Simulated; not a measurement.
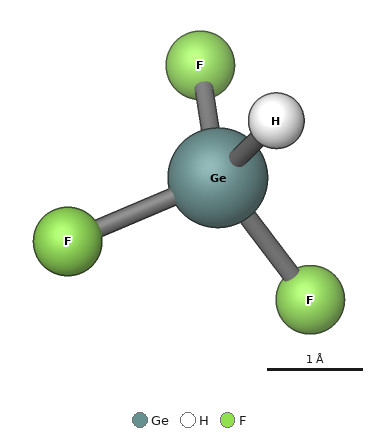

*The input geometry (ball-and-stick view, seen at a tilt). Sticks mark near contacts.*

Bond lengths as drawn: F–Ge 1.74 Å and Ge–H 1.54 Å.

GeHF$_{3}$: molecular dynamics (part 1 of 3)

- system: GeHF$_{3}$
- method: RKS revPBE-D4/def2-SVP

It belongs to a series of runs on one base structure; here: dynamics from the start.

**Input file**
```yaml
crystal:
  periodic: [false, false, false]
  atoms:
    - { symbol: Ge, position_ang: [0.000306, 0.0, 0.061525] }
    - { symbol: H, position_ang: [0.000112, 0.0, 1.596873] }
    - { symbol: F, position_ang: [1.612238, 0.0, -0.595323] }
    - { symbol: F, position_ang: [-0.805528, 1.3959, -0.595637] }
    - { symbol: F, position_ang: [-0.805528, -1.3959, -0.595637] }
basis:
  gaussian: { orbitals: def2-SVP }
hamiltonian:
  xc: revpbe
  dispersion: d4
md:
  timestep: 0.25
  n_steps: 100
  ensemble: nvt_nose_hoover
  temperature: 400.0
  initial_velocities: maxwell_boltzmann
  seed: 974310
  nose_hoover: { tau: 20.0, chain_length: 3 }
```

Run as:
```bash
dft run input.yaml --threads 1 --pin off --max-ram 2048MiB --backend cpu --events-out ev --progress --plain --runs-dir out
```

**The program's output**
```
Engine: dft, x86_64-unknown-linux-gnu
Functional definition: revPBE
  parameter kappa = 1.245
  parameter beta = 0.06672455060314922
  exchange = pbe_x(kappa = kappa, mu = beta*pi^2/3)
  correlation = pbe_c(beta = beta)
853 factors; their error is unknown
mean field evaluation 1: about -64662.2901 eV, gradient 5.7e1 eV
mean field evaluation 2: about -64641.2739 eV, gradient 1.3e2 eV
mean field evaluation 4: about -64667.1548 eV, gradient 3.1e0 eV
mean field evaluation 8: about -64667.1733 eV, gradient 2.2e-2 eV
mean field evaluation 16: about -64667.1126 eV, gradient 3.4e-5 eV
mean field -64667.11260235 eV, -2376.4725551932 hartree, gradient 3.4e-5 eV, S^2 0.000000; 0 other end points of the search recorded, 0 dependent functions left out
the calculation of the forces begins
reference -64667.11263583 eV, -2376.4725564234 hartree; 30, 30 occupied and 49, 49 virtual orbitals, 853 factors
md step     0: t =     0.00 fs  T =   400.0 K  F+E_penalty+E_count = -64667.33336610 eV  E_kin = 0.155112 eV  conserved = -64667.17825410 eV  (25 SCF iters)
these checks for a lower state are left out or cut short: starts, cluster_reference, orbital_swaps, neighbouring_geometries, increment
853 factors; their error is unknown
mean field -64667.11232352 eV, -2376.4725449464 hartree, gradient 2.7e-5 eV, S^2 0.000000; 0 other end points of the search recorded, 0 dependent functions left out
the calculation of the forces begins
reference -64667.11235698 eV, -2376.4725461760 hartree; 30, 30 occupied and 49, 49 virtual orbitals, 853 factors
md step     1: t =     0.25 fs  T =   399.5 K  F+E_penalty+E_count = -64667.33317558 eV  E_kin = 0.154921 eV  conserved = -64667.17825414 eV  (26 SCF iters)
[... from here on the SCF iterations and repeated set-up lines of each step are left out, up to the last step ...]
md step     2: t =     0.50 fs  T =   397.7 K  F+E_penalty+E_count = -64667.33247520 eV  E_kin = 0.154222 eV  conserved = -64667.17825304 eV  (27 SCF iters)
md step     3: t =     0.75 fs  T =   394.6 K  F+E_penalty+E_count = -64667.33128398 eV  E_kin = 0.153034 eV  conserved = -64667.17825081 eV  (26 SCF iters)
md step     4: t =     1.00 fs  T =   390.4 K  F+E_penalty+E_count = -64667.32963915 eV  E_kin = 0.151393 eV  conserved = -64667.17824765 eV  (26 SCF iters)
md step     5: t =     1.25 fs  T =   385.2 K  F+E_penalty+E_count = -64667.32759471 eV  E_kin = 0.149355 eV  conserved = -64667.17824343 eV  (26 SCF iters)
md step     6: t =     1.50 fs  T =   379.1 K  F+E_penalty+E_count = -64667.32522035 eV  E_kin = 0.146990 eV  conserved = -64667.17823830 eV  (27 SCF iters)
md step     7: t =     1.75 fs  T =   372.3 K  F+E_penalty+E_count = -64667.32259864 eV  E_kin = 0.144380 eV  conserved = -64667.17823256 eV  (22 SCF iters)
md step     8: t =     2.00 fs  T =   365.2 K  F+E_penalty+E_count = -64667.31982134 eV  E_kin = 0.141618 eV  conserved = -64667.17822653 eV  (22 SCF iters)
md step     9: t =     2.25 fs  T =   357.9 K  F+E_penalty+E_count = -64667.31698503 eV  E_kin = 0.138800 eV  conserved = -64667.17822044 eV  (22 SCF iters)
md step    10: t =     2.50 fs  T =   350.8 K  F+E_penalty+E_count = -64667.31418659 eV  E_kin = 0.136025 eV  conserved = -64667.17821465 eV  (22 SCF iters)
md step    11: t =     2.75 fs  T =   344.0 K  F+E_penalty+E_count = -64667.31151805 eV  E_kin = 0.133383 eV  conserved = -64667.17820950 eV  (22 SCF iters)
md step    12: t =     3.00 fs  T =   337.7 K  F+E_penalty+E_count = -64667.30906157 eV  E_kin = 0.130959 eV  conserved = -64667.17820520 eV  (23 SCF iters)
md step    13: t =     3.25 fs  T =   332.2 K  F+E_penalty+E_count = -64667.30688518 eV  E_kin = 0.128819 eV  conserved = -64667.17820205 eV  (23 SCF iters)
md step    14: t =     3.50 fs  T =   327.5 K  F+E_penalty+E_count = -64667.30503883 eV  E_kin = 0.127014 eV  conserved = -64667.17820022 eV  (18 SCF iters)
md step    15: t =     3.75 fs  T =   323.8 K  F+E_penalty+E_count = -64667.30355184 eV  E_kin = 0.125573 eV  conserved = -64667.17819980 eV  (19 SCF iters)
md step    16: t =     4.00 fs  T =   321.1 K  F+E_penalty+E_count = -64667.30243136 eV  E_kin = 0.124505 eV  conserved = -64667.17820079 eV  (19 SCF iters)
md step    17: t =     4.25 fs  T =   319.2 K  F+E_penalty+E_count = -64667.30166233 eV  E_kin = 0.123795 eV  conserved = -64667.17820311 eV  (20 SCF iters)
md step    18: t =     4.50 fs  T =   318.2 K  F+E_penalty+E_count = -64667.30120871 eV  E_kin = 0.123406 eV  conserved = -64667.17820658 eV  (20 SCF iters)
md step    19: t =     4.75 fs  T =   317.9 K  F+E_penalty+E_count = -64667.30101646 eV  E_kin = 0.123286 eV  conserved = -64667.17821140 eV  (23 SCF iters)
md step    20: t =     5.00 fs  T =   318.1 K  F+E_penalty+E_count = -64667.30101534 eV  E_kin = 0.123364 eV  conserved = -64667.17821643 eV  (23 SCF iters)
md step    21: t =     5.25 fs  T =   318.6 K  F+E_penalty+E_count = -64667.30112539 eV  E_kin = 0.123562 eV  conserved = -64667.17822129 eV  (25 SCF iters)
md step    22: t =     5.50 fs  T =   319.2 K  F+E_penalty+E_count = -64667.30126196 eV  E_kin = 0.123795 eV  conserved = -64667.17822663 eV  (22 SCF iters)
md step    23: t =     5.75 fs  T =   319.7 K  F+E_penalty+E_count = -64667.30133819 eV  E_kin = 0.123975 eV  conserved = -64667.17823174 eV  (22 SCF iters)
md step    24: t =     6.00 fs  T =   319.8 K  F+E_penalty+E_count = -64667.30127151 eV  E_kin = 0.124022 eV  conserved = -64667.17823631 eV  (23 SCF iters)
md step    25: t =     6.25 fs  T =   319.4 K  F+E_penalty+E_count = -64667.30098743 eV  E_kin = 0.123860 eV  conserved = -64667.17824002 eV  (22 SCF iters)
md step    26: t =     6.50 fs  T =   318.3 K  F+E_penalty+E_count = -64667.30042340 eV  E_kin = 0.123428 eV  conserved = -64667.17824290 eV  (22 SCF iters)
md step    27: t =     6.75 fs  T =   316.4 K  F+E_penalty+E_count = -64667.29953054 eV  E_kin = 0.122675 eV  conserved = -64667.17824432 eV  (23 SCF iters)
md step    28: t =     7.00 fs  T =   313.5 K  F+E_penalty+E_count = -64667.29827745 eV  E_kin = 0.121571 eV  conserved = -64667.17824508 eV  (23 SCF iters)
md step    29: t =     7.25 fs  T =   309.7 K  F+E_penalty+E_count = -64667.29664846 eV  E_kin = 0.120099 eV  conserved = -64667.17824477 eV  (23 SCF iters)
md step    30: t =     7.50 fs  T =   305.0 K  F+E_penalty+E_count = -64667.29464527 eV  E_kin = 0.118261 eV  conserved = -64667.17824344 eV  (22 SCF iters)
md step    31: t =     7.75 fs  T =   299.3 K  F+E_penalty+E_count = -64667.29228578 eV  E_kin = 0.116074 eV  conserved = -64667.17824118 eV  (23 SCF iters)
md step    32: t =     8.00 fs  T =   292.9 K  F+E_penalty+E_count = -64667.28960264 eV  E_kin = 0.113571 eV  conserved = -64667.17823813 eV  (23 SCF iters)
md step    33: t =     8.25 fs  T =   285.7 K  F+E_penalty+E_count = -64667.28664127 eV  E_kin = 0.110796 eV  conserved = -64667.17823437 eV  (22 SCF iters)
md step    34: t =     8.50 fs  T =   278.0 K  F+E_penalty+E_count = -64667.28345781 eV  E_kin = 0.107806 eV  conserved = -64667.17823021 eV  (20 SCF iters)
md step    35: t =     8.75 fs  T =   269.9 K  F+E_penalty+E_count = -64667.28011641 eV  E_kin = 0.104664 eV  conserved = -64667.17822591 eV  (19 SCF iters)
md step    36: t =     9.00 fs  T =   261.6 K  F+E_penalty+E_count = -64667.27668624 eV  E_kin = 0.101440 eV  conserved = -64667.17822130 eV  (20 SCF iters)
md step    37: t =     9.25 fs  T =   253.2 K  F+E_penalty+E_count = -64667.27323975 eV  E_kin = 0.098204 eV  conserved = -64667.17821669 eV  (20 SCF iters)
md step    38: t =     9.50 fs  T =   245.1 K  F+E_penalty+E_count = -64667.26984960 eV  E_kin = 0.095031 eV  conserved = -64667.17821222 eV  (19 SCF iters)
md step    39: t =     9.75 fs  T =   237.2 K  F+E_penalty+E_count = -64667.26658639 eV  E_kin = 0.091990 eV  conserved = -64667.17820803 eV  (20 SCF iters)
md step    40: t =    10.00 fs  T =   229.9 K  F+E_penalty+E_count = -64667.26351659 eV  E_kin = 0.089148 eV  conserved = -64667.17820424 eV  (19 SCF iters)
md step    41: t =    10.25 fs  T =   223.2 K  F+E_penalty+E_count = -64667.26070064 eV  E_kin = 0.086566 eV  conserved = -64667.17820094 eV  (20 SCF iters)
md step    42: t =    10.50 fs  T =   217.4 K  F+E_penalty+E_count = -64667.25819118 eV  E_kin = 0.084297 eV  conserved = -64667.17819813 eV  (20 SCF iters)
md step    43: t =    10.75 fs  T =   212.5 K  F+E_penalty+E_count = -64667.25603207 eV  E_kin = 0.082385 eV  conserved = -64667.17819606 eV  (20 SCF iters)
md step    44: t =    11.00 fs  T =   208.5 K  F+E_penalty+E_count = -64667.25425678 eV  E_kin = 0.080865 eV  conserved = -64667.17819468 eV  (20 SCF iters)
md step    45: t =    11.25 fs  T =   205.7 K  F+E_penalty+E_count = -64667.25288789 eV  E_kin = 0.079761 eV  conserved = -64667.17819403 eV  (26 SCF iters)
md step    46: t =    11.50 fs  T =   203.9 K  F+E_penalty+E_count = -64667.25193656 eV  E_kin = 0.079085 eV  conserved = -64667.17819421 eV  (19 SCF iters)
md step    47: t =    11.75 fs  T =   203.3 K  F+E_penalty+E_count = -64667.25140189 eV  E_kin = 0.078837 eV  conserved = -64667.17819504 eV  (19 SCF iters)
md step    48: t =    12.00 fs  T =   203.7 K  F+E_penalty+E_count = -64667.25127145 eV  E_kin = 0.079007 eV  conserved = -64667.17819659 eV  (19 SCF iters)
md step    49: t =    12.25 fs  T =   205.2 K  F+E_penalty+E_count = -64667.25152118 eV  E_kin = 0.079572 eV  conserved = -64667.17819883 eV  (20 SCF iters)
md step    50: t =    12.50 fs  T =   207.6 K  F+E_penalty+E_count = -64667.25211601 eV  E_kin = 0.080500 eV  conserved = -64667.17820171 eV  (20 SCF iters)
md step    51: t =    12.75 fs  T =   210.8 K  F+E_penalty+E_count = -64667.25301068 eV  E_kin = 0.081747 eV  conserved = -64667.17820516 eV  (20 SCF iters)
md step    52: t =    13.00 fs  T =   214.7 K  F+E_penalty+E_count = -64667.25415084 eV  E_kin = 0.083260 eV  conserved = -64667.17820908 eV  (19 SCF iters)
md step    53: t =    13.25 fs  T =   219.1 K  F+E_penalty+E_count = -64667.25547446 eV  E_kin = 0.084980 eV  conserved = -64667.17821339 eV  (20 SCF iters)
md step    54: t =    13.50 fs  T =   223.9 K  F+E_penalty+E_count = -64667.25691387 eV  E_kin = 0.086838 eV  conserved = -64667.17821835 eV  (20 SCF iters)
md step    55: t =    13.75 fs  T =   228.9 K  F+E_penalty+E_count = -64667.25839611 eV  E_kin = 0.088766 eV  conserved = -64667.17822301 eV  (20 SCF iters)
md step    56: t =    14.00 fs  T =   233.9 K  F+E_penalty+E_count = -64667.25984760 eV  E_kin = 0.090689 eV  conserved = -64667.17822763 eV  (20 SCF iters)
md step    57: t =    14.25 fs  T =   238.6 K  F+E_penalty+E_count = -64667.26119478 eV  E_kin = 0.092534 eV  conserved = -64667.17823189 eV  (20 SCF iters)
md step    58: t =    14.50 fs  T =   243.0 K  F+E_penalty+E_count = -64667.26236783 eV  E_kin = 0.094232 eV  conserved = -64667.17823592 eV  (20 SCF iters)
md step    59: t =    14.75 fs  T =   246.8 K  F+E_penalty+E_count = -64667.26330252 eV  E_kin = 0.095718 eV  conserved = -64667.17823947 eV  (19 SCF iters)
md step    60: t =    15.00 fs  T =   250.0 K  F+E_penalty+E_count = -64667.26394331 eV  E_kin = 0.096936 eV  conserved = -64667.17824221 eV  (19 SCF iters)
md step    61: t =    15.25 fs  T =   252.3 K  F+E_penalty+E_count = -64667.26424636 eV  E_kin = 0.097841 eV  conserved = -64667.17824408 eV  (20 SCF iters)
md step    62: t =    15.50 fs  T =   253.8 K  F+E_penalty+E_count = -64667.26418164 eV  E_kin = 0.098402 eV  conserved = -64667.17824493 eV  (20 SCF iters)
md step    63: t =    15.75 fs  T =   254.3 K  F+E_penalty+E_count = -64667.26373516 eV  E_kin = 0.098602 eV  conserved = -64667.17824467 eV  (20 SCF iters)
md step    64: t =    16.00 fs  T =   253.9 K  F+E_penalty+E_count = -64667.26291048 eV  E_kin = 0.098443 eV  conserved = -64667.17824324 eV  (19 SCF iters)
md step    65: t =    16.25 fs  T =   252.6 K  F+E_penalty+E_count = -64667.26172961 eV  E_kin = 0.097945 eV  conserved = -64667.17824064 eV  (19 SCF iters)
md step    66: t =    16.50 fs  T =   250.5 K  F+E_penalty+E_count = -64667.26023304 eV  E_kin = 0.097147 eV  conserved = -64667.17823702 eV  (20 SCF iters)
md step    67: t =    16.75 fs  T =   247.8 K  F+E_penalty+E_count = -64667.25847852 eV  E_kin = 0.096104 eV  conserved = -64667.17823234 eV  (20 SCF iters)
md step    68: t =    17.00 fs  T =   244.7 K  F+E_penalty+E_count = -64667.25653953 eV  E_kin = 0.094888 eV  conserved = -64667.17822687 eV  (19 SCF iters)
md step    69: t =    17.25 fs  T =   241.3 K  F+E_penalty+E_count = -64667.25450201 eV  E_kin = 0.093584 eV  conserved = -64667.17822091 eV  (20 SCF iters)
md step    70: t =    17.50 fs  T =   238.0 K  F+E_penalty+E_count = -64667.25246074 eV  E_kin = 0.092286 eV  conserved = -64667.17821512 eV  (19 SCF iters)
md step    71: t =    17.75 fs  T =   234.9 K  F+E_penalty+E_count = -64667.25051304 eV  E_kin = 0.091091 eV  conserved = -64667.17820901 eV  (20 SCF iters)
md step    72: t =    18.00 fs  T =   232.3 K  F+E_penalty+E_count = -64667.24875592 eV  E_kin = 0.090098 eV  conserved = -64667.17820338 eV  (25 SCF iters)
md step    73: t =    18.25 fs  T =   230.5 K  F+E_penalty+E_count = -64667.24727877 eV  E_kin = 0.089398 eV  conserved = -64667.17819857 eV  (20 SCF iters)
md step    74: t =    18.50 fs  T =   229.7 K  F+E_penalty+E_count = -64667.24615834 eV  E_kin = 0.089069 eV  conserved = -64667.17819488 eV  (19 SCF iters)
md step    75: t =    18.75 fs  T =   230.0 K  F+E_penalty+E_count = -64667.24545388 eV  E_kin = 0.089175 eV  conserved = -64667.17819260 eV  (20 SCF iters)
md step    76: t =    19.00 fs  T =   231.5 K  F+E_penalty+E_count = -64667.24520290 eV  E_kin = 0.089758 eV  conserved = -64667.17819188 eV  (18 SCF iters)
md step    77: t =    19.25 fs  T =   234.2 K  F+E_penalty+E_count = -64667.24541846 eV  E_kin = 0.090835 eV  conserved = -64667.17819280 eV  (19 SCF iters)
md step    78: t =    19.50 fs  T =   238.3 K  F+E_penalty+E_count = -64667.24608822 eV  E_kin = 0.092399 eV  conserved = -64667.17819582 eV  (20 SCF iters)
md step    79: t =    19.75 fs  T =   243.5 K  F+E_penalty+E_count = -64667.24717260 eV  E_kin = 0.094417 eV  conserved = -64667.17819984 eV  (20 SCF iters)
md step    80: t =    20.00 fs  T =   249.7 K  F+E_penalty+E_count = -64667.24860952 eV  E_kin = 0.096832 eV  conserved = -64667.17820512 eV  (20 SCF iters)
md step    81: t =    20.25 fs  T =   256.8 K  F+E_penalty+E_count = -64667.25031518 eV  E_kin = 0.099565 eV  conserved = -64667.17821094 eV  (19 SCF iters)
md step    82: t =    20.50 fs  T =   264.4 K  F+E_penalty+E_count = -64667.25219066 eV  E_kin = 0.102521 eV  conserved = -64667.17821781 eV  (19 SCF iters)
md step    83: t =    20.75 fs  T =   272.3 K  F+E_penalty+E_count = -64667.25412461 eV  E_kin = 0.105592 eV  conserved = -64667.17822490 eV  (22 SCF iters)
md step    84: t =    21.00 fs  T =   280.2 K  F+E_penalty+E_count = -64667.25600073 eV  E_kin = 0.108664 eV  conserved = -64667.17823178 eV  (23 SCF iters)
md step    85: t =    21.25 fs  T =   287.8 K  F+E_penalty+E_count = -64667.25770335 eV  E_kin = 0.111621 eV  conserved = -64667.17823821 eV  (27 SCF iters)
md step    86: t =    21.50 fs  T =   294.9 K  F+E_penalty+E_count = -64667.25912279 eV  E_kin = 0.114354 eV  conserved = -64667.17824382 eV  (26 SCF iters)
md step    87: t =    21.75 fs  T =   301.1 K  F+E_penalty+E_count = -64667.26016043 eV  E_kin = 0.116762 eV  conserved = -64667.17824828 eV  (27 SCF iters)
md step    88: t =    22.00 fs  T =   306.2 K  F+E_penalty+E_count = -64667.26073270 eV  E_kin = 0.118757 eV  conserved = -64667.17825110 eV  (27 SCF iters)
md step    89: t =    22.25 fs  T =   310.2 K  F+E_penalty+E_count = -64667.26077555 eV  E_kin = 0.120271 eV  conserved = -64667.17825306 eV  (27 SCF iters)
md step    90: t =    22.50 fs  T =   312.7 K  F+E_penalty+E_count = -64667.26024400 eV  E_kin = 0.121253 eV  conserved = -64667.17825365 eV  (26 SCF iters)
md step    91: t =    22.75 fs  T =   313.8 K  F+E_penalty+E_count = -64667.25911477 eV  E_kin = 0.121674 eV  conserved = -64667.17825286 eV  (26 SCF iters)
md step    92: t =    23.00 fs  T =   313.4 K  F+E_penalty+E_count = -64667.25738596 eV  E_kin = 0.121523 eV  conserved = -64667.17825078 eV  (26 SCF iters)
md step    93: t =    23.25 fs  T =   311.5 K  F+E_penalty+E_count = -64667.25507587 eV  E_kin = 0.120812 eV  conserved = -64667.17824757 eV  (27 SCF iters)
md step    94: t =    23.50 fs  T =   308.3 K  F+E_penalty+E_count = -64667.25222126 eV  E_kin = 0.119571 eV  conserved = -64667.17824331 eV  (26 SCF iters)
md step    95: t =    23.75 fs  T =   303.9 K  F+E_penalty+E_count = -64667.24887541 eV  E_kin = 0.117845 eV  conserved = -64667.17823848 eV  (26 SCF iters)
md step    96: t =    24.00 fs  T =   298.4 K  F+E_penalty+E_count = -64667.24510395 eV  E_kin = 0.115695 eV  conserved = -64667.17823242 eV  (26 SCF iters)
md step    97: t =    24.25 fs  T =   291.9 K  F+E_penalty+E_count = -64667.24098494 eV  E_kin = 0.113190 eV  conserved = -64667.17822638 eV  (26 SCF iters)
md step    98: t =    24.50 fs  T =   284.7 K  F+E_penalty+E_count = -64667.23660245 eV  E_kin = 0.110410 eV  conserved = -64667.17822025 eV  (26 SCF iters)
md step    99: t =    24.75 fs  T =   277.1 K  F+E_penalty+E_count = -64667.23204510 eV  E_kin = 0.107440 eV  conserved = -64667.17821413 eV  (23 SCF iters)
these checks for a lower state are left out or cut short: starts, cluster_reference, orbital_swaps, neighbouring_geometries, increment
853 factors; their error is unknown
mean field -64667.00977805 eV, -2376.4687764697 hartree, gradient 1.3e-5 eV, S^2 0.000000; 0 other end points of the search recorded, 0 dependent functions left out
the calculation of the forces begins
reference -64667.00981166 eV, -2376.4687777049 hartree; 30, 30 occupied and 49, 49 virtual orbitals, 853 factors
853 factors; their error is unknown
mean field -64667.00977805 eV, -2376.4687764697 hartree, gradient 1.3e-5 eV, S^2 0.000000; 1 other end points of the search recorded, 0 dependent functions left out
the calculation of the forces begins
reference -64667.00981166 eV, -2376.4687777049 hartree; 30, 30 occupied and 49, 49 virtual orbitals, 853 factors
md step   100: t =    25.00 fs  T =   269.1 K  F+E_penalty+E_count = -64667.22740293 eV  E_kin = 0.104366 eV  conserved = -64667.17820809 eV  (25 SCF iters)
```

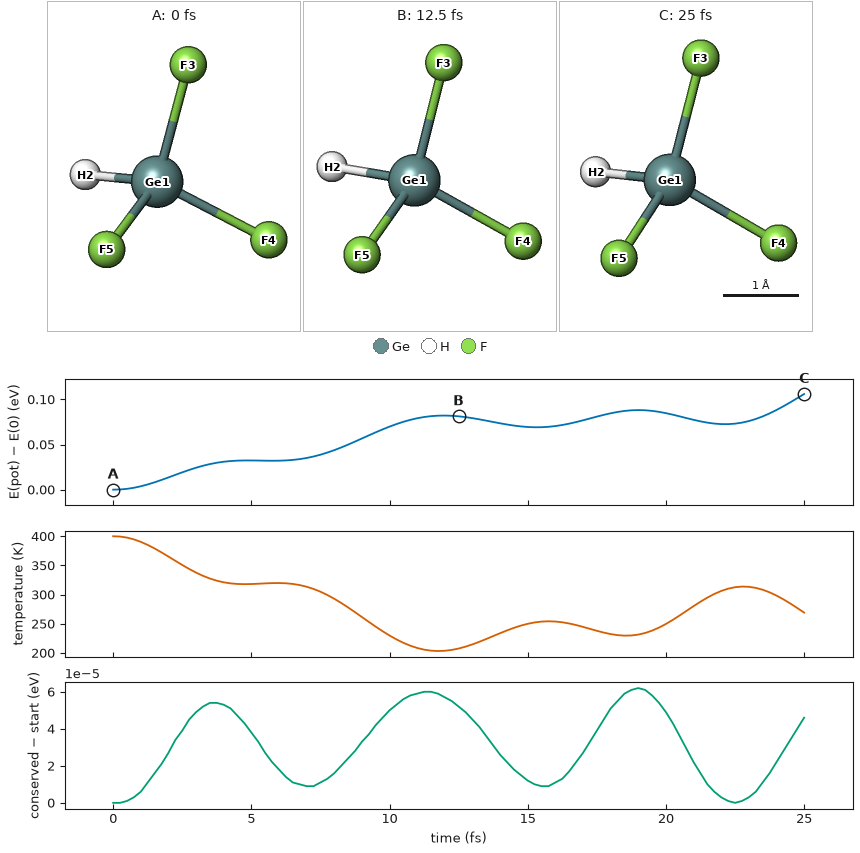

*Frames of the molecular dynamics (ball-and-stick, seen at a tilt) above the curves, on which the letters mark them.*

The trajectory kept here has 101 frames over 25 fs. The temperature starts at 400 K, ranges from 203 to 400 K and averages 259 K over the second half. The potential energy ends 0.106 eV above its first value. The conserved quantity stays within 6.2e-05 eV. After an unweighted best fit of the last frame on the first, the root-mean-square displacement is 0.09 Å.

Run time: the revPBE-D4/def2-SVP dynamics run behind this (5 atoms in its input) took 2.1 min (wall time) on one thread of Intel Xeon Platinum 8488C (Sapphire Rapids), with a peak memory of 0.15 GiB. The host was shared, so the time is rough. The program was a development build.
